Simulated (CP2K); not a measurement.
# GeHClF2 (SMILES [F][GeH]([F])[Cl]): GFN0-xTB

What is the energy change on altering one bond length of GeHClF2 at GFN0-xTB? 

Program for the calculation: CP2K 2026.2.

2 further runs of the same task are left out: 2 set aside as unsound or not needed.

### Step 1. The structure to begin with

GeHClF2 has 5 atoms, charge 0, and is taken as a singlet. SMILES: `[F][GeH]([F])[Cl]`. The coordinates come from a PBE0-D4/def2-TZVP relaxation.

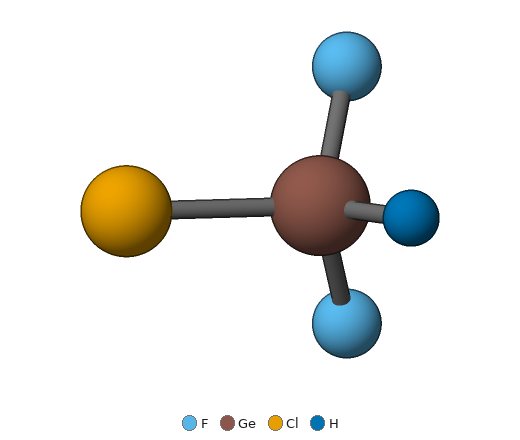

Viewed from a chosen angle; fluorine blue, germanium brown, chlorine amber, hydrogen blue.

### Step 2. Energy and gradient at GFN0-xTB

The input, calc.inp:

```
&GLOBAL
  PROJECT calc
  RUN_TYPE ENERGY_FORCE
  PRINT_LEVEL MEDIUM
&END GLOBAL

&FORCE_EVAL
  METHOD Quickstep
  &DFT
    CHARGE 0
    MULTIPLICITY 1
    ! Quickstep
    &QS
      METHOD XTB
      EPS_DEFAULT 1.0E-10
      &XTB
        GFN_TYPE 0
        CHECK_ATOMIC_CHARGES F
      &END XTB
    &END QS
    &POISSON
      PERIODIC NONE
      POISSON_SOLVER ANALYTIC
    &END POISSON
    ! SCF settings
    &SCF
      SCF_GUESS ATOMIC
      EPS_SCF 1.0E-07
      MAX_SCF 150
      ADDED_MOS 8
      &DIAGONALIZATION
        ALGORITHM STANDARD
      &END DIAGONALIZATION
      &MIXING
        METHOD DIRECT_P_MIXING
        ALPHA 0.4
      &END MIXING
    &END SCF
    &PRINT
      &MOMENTS
        PERIODIC F
        REFERENCE COM
        MAX_MOMENT 1
      &END MOMENTS
      &MO ON
        ENERGIES T
        OCCUPATION_NUMBERS T
        NDIGITS 6
        &EACH
          QS_SCF 0
        &END EACH
        ADD_LAST NUMERIC
      &END MO
      &HIRSHFELD OFF
      &END HIRSHFELD
    &END PRINT
  &END DFT
  ! structure
  &SUBSYS
    ! box in angstrom
    &CELL
      ABC [angstrom] 18.7 18.7 18.9
      PERIODIC NONE
    &END CELL
    &COORD
      F     10.681600    10.160450     9.134850
      Ge     9.160700     9.448950     9.475650
      F      8.018400    10.709550     9.271950
      Cl     8.784000     7.990450     7.999250
      H      9.125200     8.920850    10.900750
    &END COORD
  &END SUBSYS
  &PRINT
    &FORCES ON
    &END FORCES
  &END PRINT
&END FORCE_EVAL
```

Command:

```sh
$ OMP_NUM_THREADS=1 cp2k.psmp -i calc.inp -o calc.out
```

What it wrote:

```text
CP2K| version string:                                       CP2K version 2026.2
[...]
 GLOBAL| Method name                                                        CP2K
[...]
 GLOBAL| Run type                                                   ENERGY_FORCE
[...]
                             - Atoms:                                          5
[...]
                             - Spherical basis functions:                     28
[...]
 Number of electrons:                                                         26
[...]
 TB_DIPOLE| Moment [Debye]         -0.29301782      -1.82087748       1.60412094
 TB_DIPOLE| Derivative [a.u.]       0.00000000       0.00000000       0.00000000
[...]
 ENERGY| Total FORCE_EVAL ( QS ) energy [hartree]            -14.696425798067960
 FORCES| Atomic forces [hartree/bohr]
 FORCES|   Atom     x               y               z               |f|
 FORCES|      1 -3.54514453E-03  2.10823946E-03  1.72247546E-03   4.46985963E-03
 FORCES|      2 -3.53771304E-03 -1.78321422E-02  2.60947778E-03   1.83660035E-02
 FORCES|      3  4.23709128E-03  5.06207407E-04  1.32126205E-03   4.46709323E-03
 FORCES|      4  1.69175234E-03  6.87544288E-03  5.33163113E-03   8.86340969E-03
 FORCES|      5  1.15401395E-03  8.34225244E-03 -1.09848464E-02   1.38416681E-02
 FORCES| Sum    -4.87890978E-17 -3.64291930E-17 -1.90819582E-17
 FORCES| Total atomic force                                       6.38089593E-17
[...]
```

It took 0.42 s on 1 thread of Arm Neoverse N1, shared host; peak memory 0.14 GiB.

### Step 3. The distorted shape, same level

The input, mol.inp:

```
&global
 project mol
 run_type ENERGY_FORCE
 print_level MEDIUM
&end

&force_eval
 method QUICKSTEP
 &dft
  charge 0
  multiplicity 1
  # Quickstep
  &qs
   method XTB
   eps_default 1.0E-10
   &xtb
    gfn_type 0
    check_atomic_charges F
   &end
  &end
  # no periodic images
  &poisson
   periodic NONE
   poisson_solver ANALYTIC
  &end
  &scf
   scf_guess ATOMIC
   eps_scf 1.0E-07
   max_scf 150
   added_mos 8
   &diagonalization
    algorithm STANDARD
   &end
   &mixing
    method DIRECT_P_MIXING
    alpha 0.4
   &end
  &end
  &print
   &moments
    periodic F
    reference COM
    max_moment 1
   &end
   &mo ON
    energies T
    occupation_numbers T
    ndigits 6
    &each
     qs_scf 0
    &end
    add_last NUMERIC
   &end
   &hirshfeld OFF
   &end
  &end
 &end
 # atoms, cell and kinds
 &subsys
  # vacuum box
  &cell
   abc [angstrom] 19 18.7 18.9
   periodic NONE
  &end
  &coord
   F     10.983690    10.302750     9.066690
   Ge     9.158610     9.448950     9.475650
   F      8.016310    10.709550     9.271950
   Cl     8.781910     7.990450     7.999250
   H      9.123110     8.920850    10.900750
  &end
 &end
 &print
  &forces ON
  &end
 &end
&end
```

Command:

```sh
$ OMP_NUM_THREADS=1 cp2k.psmp -i mol.inp -o mol.out
```

What it wrote:

```text
CP2K| version string:                                       CP2K version 2026.2
[...]
 GLOBAL| Method name                                                        CP2K
[...]
 GLOBAL| Run type                                                   ENERGY_FORCE
[...]
                             - Atoms:                                          5
[...]
                             - Spherical basis functions:                     28
[...]
 Number of electrons:                                                         26
[...]
 TB_DIPOLE| Moment [Debye]         -2.66829933      -3.08298711       1.80497312
 TB_DIPOLE| Derivative [a.u.]       0.00000000       0.00000000       0.00000000
[...]
 ENERGY| Total FORCE_EVAL ( QS ) energy [hartree]            -14.680026052503615
 FORCES| Atomic forces [hartree/bohr]
 FORCES|   Atom     x               y               z               |f|
 FORCES|      1 -2.73241397E-02 -1.13366432E-02  7.63316904E-03   3.05514870E-02
 FORCES|      2  1.07811602E-02 -9.18728011E-03 -5.72076110E-03   1.52763425E-02
 FORCES|      3  7.06408707E-03 -1.23368056E-03  1.75961436E-03   7.38373459E-03
 FORCES|      4  4.85011460E-03  1.13987971E-02  8.44140022E-03   1.49904445E-02
 FORCES|      5  4.62877781E-03  1.03588068E-02 -1.21134225E-02   1.65971524E-02
 FORCES| Sum     1.08420217E-16  1.61329283E-16  5.20417043E-18
 FORCES| Total atomic force                                       1.94445788E-16
[...]
```

Run time: 0.4 s. Hardware: 1 thread of Arm Neoverse N1, shared host; peak memory 0.14 GiB.

### Step 4. What came out

Level: GFN0-xTB.

| quantity | value |
| --- | --- |
| first shape: total energy | -14.69643 Eh |
| first shape: dipole moment (from atomic charges alone) | 2.44 D |
| first shape: HOMO energy | -11.98 eV |
| first shape: LUMO energy | -4.32 eV |
| first shape: HOMO–LUMO gap | 7.66 eV |
| first shape: dispersion energy | -2.84 kJ/mol |
| first shape: largest force on an atom | 0.944 eV/Å |
| distorted shape: total energy | -14.68003 Eh |
| distorted shape: dipole moment (from atomic charges alone) | 4.46 D |
| distorted shape: HOMO energy | -12.01 eV |
| distorted shape: LUMO energy | -6.26 eV |
| distorted shape: HOMO–LUMO gap | 5.75 eV |
| distorted shape: dispersion energy | -2.79 kJ/mol |
| distorted shape: largest force on an atom | 1.571 eV/Å |
| energy change with the F1–Ge2 bond stretched from 1.713 to 2.056 Å | 0.446 eV |

In words: With the F1–Ge2 bond stretched from 1.713 to 2.056 Å the energy rises by 0.45 eV (43.1 kJ/mol). The first shape isn't relaxed at this level, so the change isn't measured from a minimum. The largest force (first shape) is 0.94 eV/Å: the shape isn't a stationary point for this species at this level. The dipole (first shape) comes from point charges on the atoms alone, without atomic dipoles, so it is partial. The dipole (distorted shape) comes from point charges on the atoms alone, without atomic dipoles, so it is partial.
